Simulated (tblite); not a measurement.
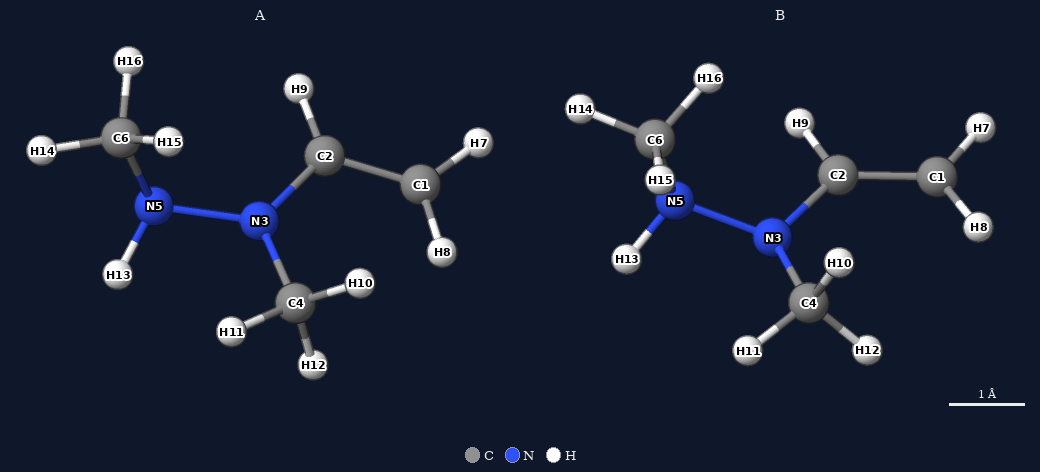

Two geometries of C4H10N2, drawn at one scale. One is the start of a relaxation, the other its converged end. A ball-and-stick model, seen at a tilt.

Computed with GFN2-xTB geometry optimisation, gas phase in tblite 0.8.0. 

**Which of the two is the end point?**

Structure B is the relaxed one. H16 moves most after the best rigid fit: 1.00 Å. By element the largest moves are H 1.00 Å, N 0.31 Å, C 0.30 Å. Near-neighbour distances that change, for instance: C2–N3 1.432 → 1.377 Å, C4–H11 1.133 → 1.091 Å, N5–H13 1.052 → 1.018 Å, N3–N5 1.428 → 1.401 Å. Bond angles that change, for instance: C1–C2–N3 114.7° → 127.2°, N3–C2–H9 122.3° → 111.7°, C2–N3–N5 120.0° → 114.5°. Groups turn about N5–C6 by about 30°. After 105 geometry steps the energy has fallen by 0.603 eV.

Cost: the GFN2-xTB geometry optimisation behind this (16 atoms in its input) took 0.51 s on one thread of Intel Xeon Platinum 8375C, with a peak memory of 0.18 GiB. The host was shared with other jobs, which can slow a run.
